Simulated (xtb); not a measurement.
# GeH4O4: energy and gradient calculation

- system: GeH4O4
- method: GFN0-xTB (xtb 6.7.1)

The geometry comes from this level: GFN2-xTB.

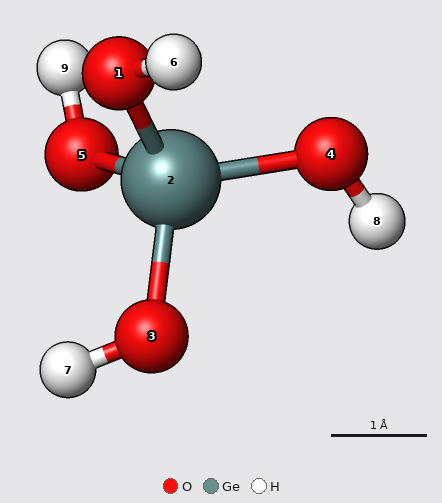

The structure as given in the input (ball-and-stick view, seen at a tilt; atoms are numbered from 1 in the order of the input). Sticks mark near contacts. Bond lengths as drawn: Ge–O 1.72 Å and H–O 0.95 to 0.96 Å.

Input (start.xyz):
```
9

O     -0.094580     1.479050    -0.878670
Ge    -0.002940     0.001690     0.000640
O      1.471330    -0.858100    -0.233390
O     -1.279800    -1.007020    -0.560640
O     -0.104590     0.396130     1.672570
H     -0.275990     1.394670    -1.812250
H      2.216780    -0.542050     0.273960
H     -1.192500    -1.937750    -0.364690
H     -0.737720     1.073380     1.902460
```

Launched with:
```bash
xtb start.xyz --grad --chrg 0 --gfn 0 | tee xtb.out
```

What the program printed:
```
* xtb version 6.7.1
   ID    Z sym.   atoms
    1    8 O      1, 3-5
    2   32 Ge     2
    3    1 H      6-9

           -------------------------------------------------
          |                Calculation Setup                |
           -------------------------------------------------

          program call               : xtb start.xyz --grad --chrg 0 --gfn 0
          coordinate file            : start.xyz
          omp threads                :                     1

           -------------------------------------------------
          |                 G F N 0 - x T B                 |
           -------------------------------------------------

      * Hamiltonian:
        H0-scaling (s, p, d)           2.000000    2.486800    2.270000
        zeta-weighting                 1.000000
      * Dispersion:
        s8                             2.850000
        a1                             0.800000
        a2                             4.600000
        s9                             0.000000
      * Repulsion:
        kExp                           1.500000
        rExp                           1.000000
      * Coulomb:
        alpha                          0.000000
        third order                    atomic
        anisotropic                    false
      * Polar bond correction:
        rad-shift                      0.053700
        strength                      -0.012900
        en-exp                         3.484700
        en-scale                       0.509700

          ...................................................
          :                      SETUP                      :
          :.................................................:
          :  # basis functions                  34          :
          :  # atomic orbitals                  33          :
          :  # shells                           19          :
          :  # electrons                        32          :
          :  electronic temp.          300.0000000     K    :
          :  accuracy                    1.0000000          :
          :  -> integral cutoff          0.2500000E+02      :
          :  -> integral neglect         0.1000000E-07      :
          ...................................................
  Checking positiv definite overlap ...  done.

         #    Occupation            Energy/Eh            Energy/eV
      -------------------------------------------------------------
         1        2.0000           -0.7170590             -19.5122
       ...           ...                  ...                  ...
        10        2.0000           -0.4677386             -12.7278
        11        2.0000           -0.4494398             -12.2299
        12        2.0000           -0.4493844             -12.2284
        13        2.0000           -0.4402777             -11.9806
        14        2.0000           -0.4307345             -11.7209
        15        2.0000           -0.4292333             -11.6800
        16        2.0000           -0.4292144             -11.6795 (HOMO)
        17                         -0.2202322              -5.9928 (LUMO)
        18                         -0.1807505              -4.9185
        19                         -0.1773512              -4.8260
        20                         -0.1772527              -4.8233
        21                         -0.0304819              -0.8295
       ...                                ...                  ...
        33                          0.8362018              22.7542
      -------------------------------------------------------------
                  HL-Gap            0.2089822 Eh            5.6867 eV
             Fermi-level            0.0000000 Eh            0.0000 eV

 EHT (total)                   0 d,  0 h,  0 min,  0.002 sec
 EHT setup                      ...        0 min,  0.000 sec (  5.325%)
 Coordination number            ...        0 min,  0.000 sec (  1.777%)
 EEQ model density              ...        0 min,  0.000 sec (  1.404%)
 D4 Dispersion                  ...        0 min,  0.000 sec (  5.723%)
 Integral evaluation            ...        0 min,  0.000 sec ( 26.750%)
 Cholesky factorization         ...        0 min,  0.000 sec (  1.741%)
 Zeroth order Hamiltonian       ...        0 min,  0.000 sec ( 13.785%)
 Gradient calculation           ...        0 min,  0.001 sec ( 40.779%)

         :::::::::::::::::::::::::::::::::::::::::::::::::::::
         ::                     SUMMARY                     ::
         :::::::::::::::::::::::::::::::::::::::::::::::::::::
         :: total energy             -17.246473941342 Eh    ::
         :: gradient norm              0.018594595432 Eh/a0 ::
         :: HOMO-LUMO gap              5.686694144827 eV    ::
         ::.................................................::
         :: H0 energy                -17.089883438225 Eh    ::
         :: repulsion energy           0.102417136278 Eh    ::
         :: electrostat energy        -0.256948047552 Eh    ::
         :: -> Gsolv                   0.000000000000 Eh    ::
         ::    -> Gsasa                0.000000000000 Eh    ::
         ::    -> Gshift               0.000000000000 Eh    ::
         :: dispersion energy         -0.002059591843 Eh    ::
         :: short-range corr.          0.000000000000 Eh    ::
         :: add. restraining           0.000000000000 Eh    ::
         :: total charge               0.000000000000 e     ::
         :::::::::::::::::::::::::::::::::::::::::::::::::::::

           -------------------------------------------------
          |                Property Printout                |
           -------------------------------------------------

    * Orbital Energies and Occupations

         #    Occupation            Energy/Eh            Energy/eV
      -------------------------------------------------------------
         1        2.0000           -0.7170590             -19.5122
       ...           ...                  ...                  ...
         4        2.0000           -0.6858333             -18.6625
         5        2.0000           -0.5986926             -16.2913
         6        2.0000           -0.5345695             -14.5464
         7        2.0000           -0.5345081             -14.5447
         8        2.0000           -0.5292132             -14.4006
         9        2.0000           -0.4767453             -12.9729
        10        2.0000           -0.4677386             -12.7278
        11        2.0000           -0.4494398             -12.2299
        12        2.0000           -0.4493844             -12.2284
        13        2.0000           -0.4402777             -11.9806
        14        2.0000           -0.4307345             -11.7209
        15        2.0000           -0.4292333             -11.6800
        16        2.0000           -0.4292144             -11.6795 (HOMO)
        17                         -0.2202322              -5.9928 (LUMO)
        18                         -0.1807505              -4.9185
        19                         -0.1773512              -4.8260
        20                         -0.1772527              -4.8233
        21                         -0.0304819              -0.8295
        22                         -0.0074300              -0.2022
        23                         -0.0061124              -0.1663
        24                          0.0285030               0.7756
        25                          0.1299932               3.5373
        26                          0.1752849               4.7697
        27                          0.1873264               5.0974
       ...                                ...                  ...
        33                          0.8362018              22.7542
      -------------------------------------------------------------
                  HL-Gap            0.2089822 Eh            5.6867 eV
             Fermi-level            0.0000000 Eh            0.0000 eV

     #   Z          covCN         q      C6AA      α(0)
     1   8 O        1.588    -0.609    25.241     6.793
     2  32 Ge       3.160     0.949   197.291    26.672
     3   8 O        1.588    -0.611    25.278     6.798
     4   8 O        1.588    -0.610    25.262     6.796
     5   8 O        1.588    -0.611    25.283     6.799
     6   1 H        0.814     0.373     0.537     1.150
     7   1 H        0.814     0.373     0.536     1.149
     8   1 H        0.814     0.373     0.536     1.150
     9   1 H        0.814     0.374     0.535     1.148

 Mol. C6AA /au·bohr⁶  :       1340.938020
 Mol. C8AA /au·bohr⁸  :      53971.004259
 Mol. α(0) /au        :         58.454742

Wiberg/Mayer (AO) data.
largest (>0.10) Wiberg bond orders for each atom

 ---------------------------------------------------------------------------
     #   Z sym  total        # sym  WBO       # sym  WBO       # sym  WBO
 ---------------------------------------------------------------------------
     1   8 O    2.149 --     2 Ge   0.982     6 H    0.969
     2  32 Ge   3.940 --     5 O    0.984     4 O    0.983     1 O    0.982
                             3 O    0.982
     3   8 O    2.148 --     2 Ge   0.982     7 H    0.969
     4   8 O    2.150 --     2 Ge   0.983     8 H    0.969
     5   8 O    2.150 --     2 Ge   0.984     9 H    0.969
     6   1 H    0.977 --     1 O    0.969
     7   1 H    0.977 --     3 O    0.969
     8   1 H    0.977 --     4 O    0.969
     9   1 H    0.977 --     5 O    0.969
 ---------------------------------------------------------------------------

Topologies differ in total number of bonds
Writing topology from bond orders to xtbtopo.mol

 dipole moment from electron density (au)
     X       Y       Z
   0.0053  -0.0155   0.0036  total (Debye):    0.043

           -------------------------------------------------
          | TOTAL ENERGY              -17.246473941342 Eh   |
          | GRADIENT NORM               0.018594595432 Eh/α |
          | HOMO-LUMO GAP               5.686694144827 eV   |
           -------------------------------------------------

------------------------------------------------------------------------
------------------------------------------------------------------------
 total:
 *  cpu-time:     0 d,  0 h,  0 min,  0.008 sec
 * ratio c/w:     1.000 speedup
 SCF:
 *  cpu-time:     0 d,  0 h,  0 min,  0.002 sec
 * ratio c/w:     0.999 speedup
```

Standard error:
```
normal termination of xtb
```

Summary:

- outcome: converged
- electrons treated: 32
- total energy: −17.246474 hartree
- dispersion energy: −0.002060 hartree
- basis functions: 34
- largest force: 0.482 eV/Å
- HOMO: −11.68 eV
- LUMO: −5.99 eV
- dipole moment: 0.04 D
- hardware: 1 thread of Intel Xeon (Granite Rapids), 192 GiB of memory available, shared host
- peak memory: 0.08 GiB
